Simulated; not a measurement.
## Single-point calculation, with input and output: Na$_{3}$C

Na$_{3}$C (4 atoms in the cell), computed with DFT PBE, scalar-relativistic, plane waves, PAW, spin-polarised.

The structure was made by swapping elements on the sites of another compound; it need not be a known phase. It belongs to a series of runs on one base structure; here: Cu3Pd type (P4/mmm, No. 123). Figures and captions count atoms from 1; the log counts them from 0 in places.

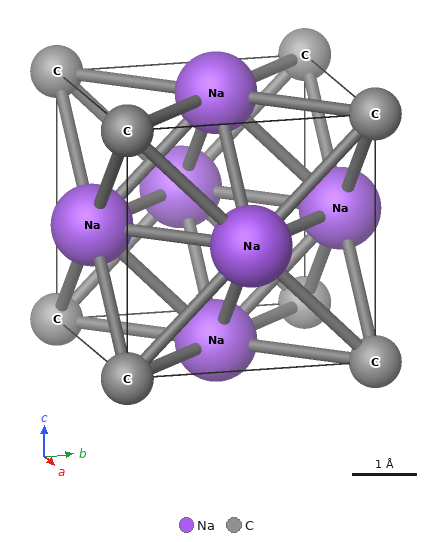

**Figure 1.** The structure as given in the input (ball-and-stick view of the cell of the calculation, seen slightly off an axis). Near neighbours in the crystal (not all of them lie inside the picture): Na has 4 C at 2.86 to 2.88 Å and 8 Na at 2.86 to 2.88 Å; C has 12 Na at 2.86 to 2.88 Å.

Input file
```yaml
crystal:
  lattice:
    - [4.0683371712, 0.0, 0.0]
    - [0.0, 4.0683371712, 0.0]
    - [0.0, 0.0, 4.0265203433]
  atoms:
    - { symbol: Na, position: [0.0, 0.5, 0.5] }
    - { symbol: Na, position: [0.5, 0.0, 0.5] }
    - { symbol: Na, position: [0.5, 0.5, 0.0] }
    - { symbol: C, position: [0.0, 0.0, 0.0], spin: 1.0 }
basis:
  ecutwfc: 420
kpoints:
  mp_grid: { grid: [4, 4, 4] }
hamiltonian:
  xc: pbe
scf:
  occupations: { method: gaussian, width: 0.1 }
  lower_state_search: "off"
output:
  forces: true
  stress: true
  eigenvalues: true
  populations: true
magnetization:
  spin_polarized: true
```

Hardware: 1 thread of Arm Neoverse V2, 112 GiB of memory available, shared host.

Launch command:
```bash
dft run input.yaml --threads 1 --pin off --max-ram 2560MiB --backend cpu --events-out ev --progress --plain --runs-dir out
```

The program's output
```
Engine: dft, aarch64-unknown-linux-gnu
Pseudopotentials: kind: paw
Pseudopotential: Na, paw, valence charge 9, recommended cutoff 420 eV (normal), Na.paw
Pseudopotential: C, paw, valence charge 4, recommended cutoff 420 eV (normal), C.paw
Functional definition: PBE
  parameter kappa = 0.804
  parameter beta = 0.06672455060314922
  exchange = pbe_x(kappa = kappa, mu = beta*pi^2/3)
  correlation = pbe_c(beta = beta)
Crystal: 4 atoms, lattice volume = 66.644 Å³
Basis set: ecut = 420 eV, 1341 PW (Γ), exchange–correlation on 60×60×54 points (8 copies of the dense FFT grid, shifted against one another)
Bands: 20, of which v1, the nominal top of the filled ones, is band 16 counted from 1 (15 counted from 0)
Symmetry: 16 space group operations
Space group: P4/mmm (ITA 123), of the structure as read, at distance tolerance 4.1e-5 Å
Magnetic group: BNS 123.339 (UNI 999), of the structure as read, at distance tolerance 4.1e-5 Å
k-points: 18 of 64
Non-local potential: Na, projectors of the file, l = 0: 3, l = 1: 2, l = 2: 1
Non-local potential: C, projectors of the file, l = 0: 2, l = 1: 2, l = 2: 1
PAW form: soft (Blöchl's): semilocal exchange-correlation on the pseudo side does not see the compensation charge
PAW one-centre angular grid: Na, 110 points (default); XC on 64 Gauss nodes
PAW one-centre angular grid: C, 110 points (default); XC on 64 Gauss nodes
Initial density: superposition of atomic densities (chi_scale 0.1, normalization cell, long waves kept (reshape's long-wave potential 0.01 eV rms))
Starting moments: Σ|m| = 1 μB on 1 of 4 sites
Initial wavefunctions: pseudopotential atomic-orbital guess
Functional: x = pbe(κ = 0.804, μ = 0.2195149727645171), c = pbe(β = 0.06672455060314922)
iter 1 solved again at ethr=9.86e-4 eV; its pass at ethr=3.10e-3 eV (dr2=3.06e-1 eV) is discarded
SCF iter   1: F=—  HF=-4705.511485 eV  |F-HF|=—  |Δ(HF+E_count)|=         —  Δρ=1.26e-2 (↑1.26e-2 ↓1.02e-2)  dr2=3.03e-1  dr2_m=6.29e-3  M=0.850 μB ∫|m|=0.995 μB  β_m=0.30  ethr=9.86e-4  ⟨swp⟩=1.0  Hψ=3908  notcnv=0
preconditioner: auto → Kerker (q_TF=auto, 2.402 Å⁻¹)  [metal: Δε(μ)=0.021 eV  Ē_g=7.293 eV  σ=0.100 eV  W_gap=0.12  n_scr=18 (ndim 8)  ℏωp=12.0 eV  f_vac=0.000  D(μ)=2.60/eV (n_scr^D=18)]
spin=Collinear: Kerker preconditioning applied to the charge; magnetization (m = ρ↑ − ρ↓) channel mixes plain (no charge-response kernel on spin).
SCF iter   2: F=—  HF=-4705.500983 eV  |F-HF|=—  |Δ(HF+E_count)|=   1.05e-2  Δρ=9.33e-3 (↑9.33e-3 ↓7.24e-3)  dr2=1.96e-1  dr2_m=4.14e-3  M=0.825 μB ∫|m|=0.980 μB  β_m=0.30  ethr=9.79e-4  ⟨swp⟩=1.1  Hψ=726  notcnv=0
SCF iter   3: F=—  HF=-4705.490301 eV  |F-HF|=—  |Δ(HF+E_count)|=   1.07e-2  Δρ=3.64e-3 (↑3.64e-3 ↓3.29e-3)  dr2=3.66e-2  dr2_m=2.29e-3  M=0.794 μB ∫|m|=0.958 μB  β_m=0.30  ethr=6.33e-4  ⟨swp⟩=2.2  Hψ=1309  notcnv=0
SCF iter   4: F=—  HF=-4705.483204 eV  |F-HF|=—  |Δ(HF+E_count)|=   7.10e-3  Δρ=3.06e-3 (↑3.06e-3 ↓2.14e-3)  dr2=3.91e-3  dr2_m=3.47e-3  M=0.718 μB ∫|m|=0.918 μB  β_m=0.30  ethr=1.18e-4  ⟨swp⟩=2.4  Hψ=1284  notcnv=0
SCF iter   5: F=—  HF=-4705.486522 eV  |F-HF|=—  |Δ(HF+E_count)|=   3.32e-3  Δρ=2.83e-3 (↑2.83e-3 ↓2.00e-3)  dr2=2.01e-3  dr2_m=3.28e-3  M=0.684 μB ∫|m|=0.891 μB  β_m=0.30  ethr=1.26e-5  ⟨swp⟩=1.7  Hψ=790  notcnv=0
SCF iter   6: F=—  HF=-4705.489061 eV  |F-HF|=—  |Δ(HF+E_count)|=   2.54e-3  Δρ=2.55e-3 (↑1.69e-3 ↓2.55e-3)  dr2=1.39e-3  dr2_m=2.64e-3  M=0.660 μB ∫|m|=0.867 μB  β_m=0.30  ethr=6.49e-6  ⟨swp⟩=2.0  Hψ=848  notcnv=0
SCF iter   7: F=—  HF=-4705.491046 eV  |F-HF|=—  |Δ(HF+E_count)|=   1.99e-3  Δρ=2.68e-3 (↑2.68e-3 ↓2.29e-3)  dr2=4.88e-4  dr2_m=3.71e-3  M=0.606 μB ∫|m|=0.831 μB  β_m=0.30  ethr=4.48e-6  ⟨swp⟩=1.8  Hψ=816  notcnv=0
SCF iter   8: F=—  HF=-4705.493379 eV  |F-HF|=—  |Δ(HF+E_count)|=   2.33e-3  Δρ=2.74e-3 (↑2.74e-3 ↓2.39e-3)  dr2=1.75e-4  dr2_m=4.00e-3  M=0.565 μB ∫|m|=0.796 μB  β_m=0.30  ethr=1.57e-6  ⟨swp⟩=2.6  Hψ=1108  notcnv=0
SCF iter   9: F=—  HF=-4705.495753 eV  |F-HF|=—  |Δ(HF+E_count)|=   2.37e-3  Δρ=2.97e-3 (↑2.97e-3 ↓2.40e-3)  dr2=5.66e-4  dr2_m=4.40e-3  M=0.521 μB ∫|m|=0.761 μB  β_m=0.30  ethr=5.66e-7  ⟨swp⟩=2.0  Hψ=851  notcnv=0
SCF iter  10: F=—  HF=-4705.498111 eV  |F-HF|=—  |Δ(HF+E_count)|=   2.36e-3  Δρ=2.92e-3 (↑2.92e-3 ↓2.42e-3)  dr2=3.93e-4  dr2_m=4.33e-3  M=0.485 μB ∫|m|=0.728 μB  β_m=0.30  ethr=5.66e-7  ⟨swp⟩=2.0  Hψ=827  notcnv=0
SCF iter  11: F=—  HF=-4705.500409 eV  |F-HF|=—  |Δ(HF+E_count)|=   2.30e-3  Δρ=2.87e-3 (↑2.87e-3 ↓2.27e-3)  dr2=6.49e-4  dr2_m=4.02e-3  M=0.453 μB ∫|m|=0.699 μB  β_m=0.30  ethr=5.66e-7  ⟨swp⟩=2.0  Hψ=868  notcnv=0  defer=1
SCF iter  12: F=—  HF=-4705.502396 eV  |F-HF|=—  |Δ(HF+E_count)|=   1.99e-3  Δρ=2.59e-3 (↑2.59e-3 ↓2.09e-3)  dr2=4.68e-4  dr2_m=3.30e-3  M=0.432 μB ∫|m|=0.676 μB  β_m=0.30  ethr=5.66e-7  ⟨swp⟩=2.0  Hψ=829  notcnv=0  defer=1
SCF iter  13: F=—  HF=-4705.504069 eV  |F-HF|=—  |Δ(HF+E_count)|=   1.67e-3  Δρ=2.45e-3 (↑2.45e-3 ↓1.72e-3)  dr2=9.48e-4  dr2_m=2.60e-3  M=0.414 μB ∫|m|=0.659 μB  β_m=0.30  ethr=5.66e-7  ⟨swp⟩=2.0  Hψ=883  notcnv=0  defer=2
SCF iter  14: F=—  HF=-4705.505313 eV  |F-HF|=—  |Δ(HF+E_count)|=   1.24e-3  Δρ=2.21e-3 (↑2.21e-3 ↓1.38e-3)  dr2=1.25e-3  dr2_m=1.89e-3  M=0.403 μB ∫|m|=0.647 μB  β_m=0.30  ethr=5.66e-7  ⟨swp⟩=2.0  Hψ=841  notcnv=0  defer=2
SCF iter  15: F=—  HF=-4705.506081 eV  |F-HF|=—  |Δ(HF+E_count)|=   7.68e-4  Δρ=1.80e-3 (↑1.80e-3 ↓1.14e-3)  dr2=9.10e-4  dr2_m=1.25e-3  M=0.398 μB ∫|m|=0.638 μB  β_m=0.30  ethr=5.66e-7  ⟨swp⟩=1.9  Hψ=806  notcnv=0  defer=2
Mixer restart at iter 15: flushing history
spin-set hold released at iteration 15 (site moments' squared step at or under half its running peak, from the soft ceiling on): the magnetisation degrees of freedom join the quasi-Newton model from the next iteration; the mixer history was flushed
SCF iter  16: F=—  HF=-4705.506539 eV  |F-HF|=—  |Δ(HF+E_count)|=   4.59e-4  Δρ=1.36e-3 (↑1.36e-3 ↓9.76e-4)  dr2=4.46e-4  dr2_m=7.87e-4  M=0.396 μB ∫|m|=0.632 μB  β_m=0.65  ethr=5.66e-7  ⟨swp⟩=1.7  Hψ=779  notcnv=0  defer=2
SCF iter  17: F=—  HF=-4705.507372 eV  |F-HF|=—  |Δ(HF+E_count)|=   8.33e-4  Δρ=2.50e-4 (↑2.50e-4 ↓1.66e-4)  dr2=5.61e-5  dr2_m=2.29e-5  M=0.389 μB ∫|m|=0.612 μB  β_m=0.72  ethr=5.66e-7  ⟨swp⟩=2.0  Hψ=851  notcnv=0  defer=2
SCF iter  18: F=—  HF=-4705.507414 eV  |F-HF|=—  |Δ(HF+E_count)|=   4.13e-5  Δρ=5.86e-5 (↑5.86e-5 ↓5.48e-5)  dr2=9.04e-6  dr2_m=1.12e-6  M=0.389 μB ∫|m|=0.607 μB  β_m=0.86  ethr=1.81e-7  ⟨swp⟩=2.0  Hψ=862  notcnv=0  defer=3
SCF iter  19: F=—  HF=-4705.507417 eV  |F-HF|=—  |Δ(HF+E_count)|=   3.73e-6  Δρ=1.68e-5 (↑1.51e-5 ↓1.68e-5)  dr2=8.87e-7  dr2_m=7.36e-8  M=0.391 μB ∫|m|=0.606 μB  β_m=0.93  ethr=2.92e-8  ⟨swp⟩=2.0  Hψ=842  notcnv=0  defer=3
SCF iter  20: F=—  HF=-4705.507418 eV  |F-HF|=—  |Δ(HF+E_count)|=   1.88e-7  Δρ=1.10e-5 (↑1.10e-5 ↓8.30e-6)  dr2=2.52e-7  dr2_m=2.38e-8  M=0.391 μB ∫|m|=0.606 μB  β_m=0.97  ethr=2.86e-9  ⟨swp⟩=2.6  Hψ=1194  notcnv=0  defer=3
iter 21 did not close the SCF: its close was put off for a magnetic moment that had not settled (scf_convergence_deferred on its scf_iter line)
SCF iter  21: F=-4705.507418 eV  HF=-4705.507418 eV  |F-HF|=4.17e-9  |Δ(HF+E_count)|=   1.21e-8  Δρ=8.84e-6 (↑8.84e-6 ↓2.43e-6)  dr2=3.94e-8  dr2_m=1.27e-8  M=0.391 μB ∫|m|=0.606 μB  β_m=0.98  ethr=3.23e-10  ⟨swp⟩=3.1  Hψ=2722  notcnv=0
iter 22 did not close the SCF: its close was put off for a magnetic moment that had not settled (scf_convergence_deferred on its scf_iter line)
SCF iter  22: F=-4705.507418 eV  HF=-4705.507418 eV  |F-HF|=1.47e-9  |Δ(HF+E_count)|=   2.26e-8  Δρ=4.30e-6 (↑4.30e-6 ↓2.28e-6)  dr2=6.18e-9  dr2_m=6.26e-9  M=0.391 μB ∫|m|=0.606 μB  β_m=0.99  ethr=1.27e-10  ⟨swp⟩=2.0  Hψ=2196  notcnv=0
SCF iter  23: F=-4705.507418 eV  HF=-4705.507418 eV  |F-HF|=1.00e-11  |Δ(HF+E_count)|=   8.25e-9  Δρ=8.72e-7 (↑8.72e-7 ↓2.57e-7)  dr2=5.57e-10  dr2_m=1.54e-10  M=0.391 μB ∫|m|=0.606 μB  ethr=1.99e-11  ⟨swp⟩=1.1  Hψ=1709  notcnv=0
the search or the solves at the SCF's close seem to have found levels that the self-consistency loop had missed (the run counts 2). By its estimate they hold under 1e-12 electrons; where the run keeps them, the occupations were computed again with them
SCF 1 converged in 23 iterations: F = -4705.507418 eV  dr2 = 5.57e-10
  greatest PAW one-centre occupation: 0.999 electrons in one spin orbital (limit 2), on the Na atom at site 2 (counted from 0), in its partial waves of l = 0
```

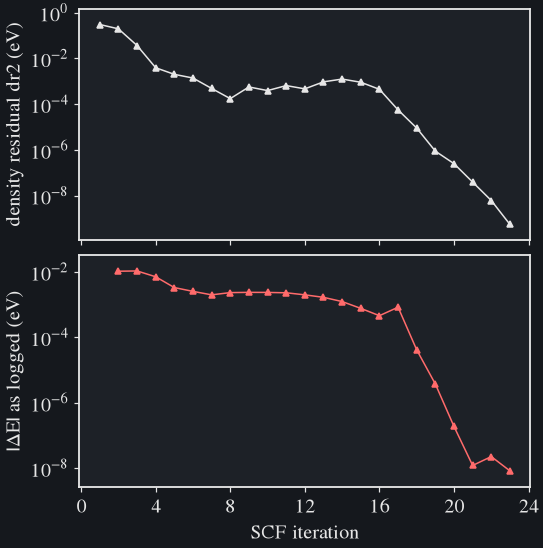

**Figure 2.** Convergence of the self-consistent field: density residual dr2 and size of the energy change against the SCF iteration. The residual falls unevenly and jumps up by a factor of two or more 2 times on the way down.

```
SCF converged after 23 iterations
Magnetization: 0.3907 μB (15.6953 up, 15.3047 down)
Absolute magnetization: 0.6063 μB (∫|ρ↑−ρ↓|, with the PAW one-centre terms)
Spin contamination: 0.0503 ħ² per cell (⟨S²⟩ above its minimum at these occupations)
Per-site moments (μB) at R_I (Å): [(-0.01369680300769319, 1.1805760343767415), (-0.013696803007693326, 1.1805760343767415), (-0.014090771547337065, 1.1805760343767415), (0.42302131155571665, 1.1805760343767415)]
Free energy (F): -4705.507418 eV
Harris-Foulkes:  -4705.507418 eV  (|F-HF|=1.00e-11)
Internal energy: -4705.495018 eV  (E = F + TS)
E sigma→0 (E₀):  -4705.501218 eV
Entropy (-TS):   -0.012399 eV (-3.100 meV/atom)
Fermi energy:    5.142761 eV
--- Per-component energies (eV) ---
  E_band       = -622.388298
  E_kinetic    = 442.996950
  E_local      = -3773.800590  (includes V_loc(G=0)·N_el)
  E_nonlocal   = 374.016387
  E_hartree    = 1332.841308
  E_xc         = -163.344434
  E_vxc        = -207.611244  (∫ρ·V_xc dr)
  E_paw        = -887.039234  (= ΣΔE_a)
  E_vpaw       = -123.672243  (= ΣTr[D̂ρ^β])
  E_aug_tail   = 0.000055  (compensation charges beyond the density's cutoff)
  E_ewald      = -2031.165460
  E_smearing   = -0.012399  (= −TS)
  E_closure    = 0.000000  (closes the sum)
  Σ components = -4705.507418   (vs F -4705.507418, Δ=0.00e0)
--- Forces (eV/Å), atoms counted from 1 ---
  atom   1  Na     0.00000000     0.00000000     0.00000000
  atom   2  Na    -0.00000000    -0.00000000     0.00000000
  atom   3  Na     0.00000000     0.00000000     0.00000000
  atom   4  C     -0.00000000    -0.00000000     0.00000000
  max |Σ_I F_I| component: 7.69e-29 eV/Å
--- Stress (GPa, compression-positive) ---
        4.087688       0.000000       0.000000
        0.000000       4.087688       0.000000
        0.000000       0.000000       3.419059
  P = ⅓ Tr σ = 3.8648 GPa (38.648 kbar)
--- Band table (eV; the first three rows and the last of 36) ---
  k-point 0 ↑: bands = ["-47.5622", "-47.5026", "-47.4848", "-19.6720", "-19.6480", "-19.6480", "-19.3667", "-19.3667", "-19.3422", "-19.3284", "-19.3279", "-19.3279", "-3.9556", "4.2111", "4.8964", "4.8964", "5.0189", "10.5867", "10.6577", "12.6254"]
  k-point 1 ↑: bands = ["-47.5546", "-47.5100", "-47.4847", "-19.6485", "-19.6278", "-19.6278", "-19.3850", "-19.3850", "-19.3655", "-19.3462", "-19.3293", "-19.3293", "-3.7433", "2.9882", "4.9935", "4.9935", "5.8841", "9.8099", "10.9951", "11.9629"]
  k-point 2 ↑: bands = ["-47.5424", "-47.5221", "-47.4846", "-19.6167", "-19.6036", "-19.6036", "-19.4109", "-19.4081", "-19.4081", "-19.3501", "-19.3298", "-19.3298", "-3.4995", "2.1416", "5.0991", "5.0991", "7.1597", "7.9502", "11.3792", "11.3792"]
  k-point 17 ↓: bands = ["-47.5486", "-47.5093", "-47.5093", "-19.8625", "-19.5275", "-19.5275", "-19.4987", "-19.4793", "-19.4607", "-19.2754", "-19.2754", "-19.2591", "-2.4649", "4.1675", "4.2873", "4.2873", "6.3546", "8.5597", "8.5597", "8.5632"]
--- Löwdin populations: 4 sites ---
  site symbol       q [e]    m [muB]
     0     Na      8.5126    -0.0426
     1     Na      8.5126    -0.0426
     2     Na      8.5167    -0.0490
     3      C      5.2882     0.5314
  spilling = 0.005484 (of n_electrons = 31.000000)
```

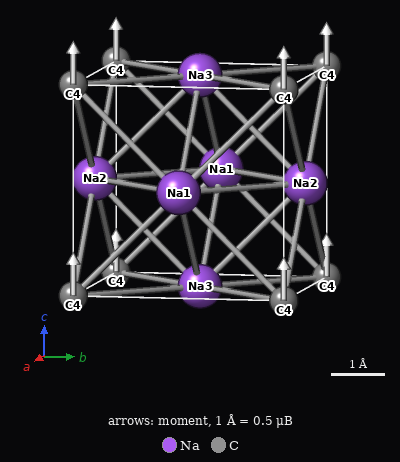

**Figure 3.** Magnetic moments of the sites as white arrows (ball-and-stick view of the cell of the calculation, seen slightly off an axis; atoms are numbered from 1 in the order of the input); small moments hardly show. The run is collinear, so the axis drawn is arbitrary. Site moments: C4 (0.42 μB). They are counted near the atoms and needn't add up to the moment of the cell.

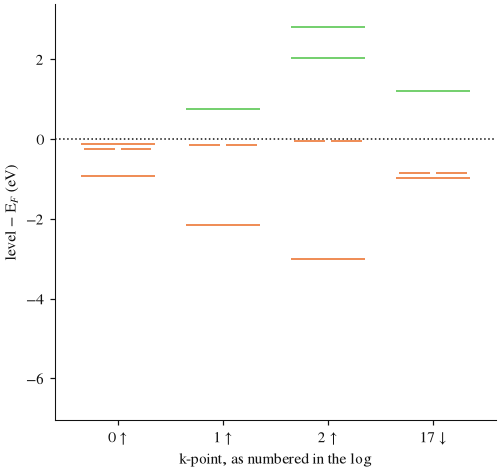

**Figure 4.** Kohn–Sham levels near the Fermi level (dotted) at the few k-points that the log prints; levels within 0.02 eV of each other stand side by side. The system is metallic on the full mesh.

Results in brief

- outcome: converged
- space group (tolerance 0.01 Å): P4/mmm (123)
- electrons treated: 31
- free energy: −4705.5074 eV
- Fermi energy: 5.143 eV
- gap on the k-point mesh: none (metallic)
- net moment of the cell: 0.39 μB
- integrated absolute moment: 0.61 μB
- pressure: 3.86 GPa
- largest force (length of the vector): under 0.001 eV/Å
- wall time: 5.8 s
- peak memory: 0.3 GiB
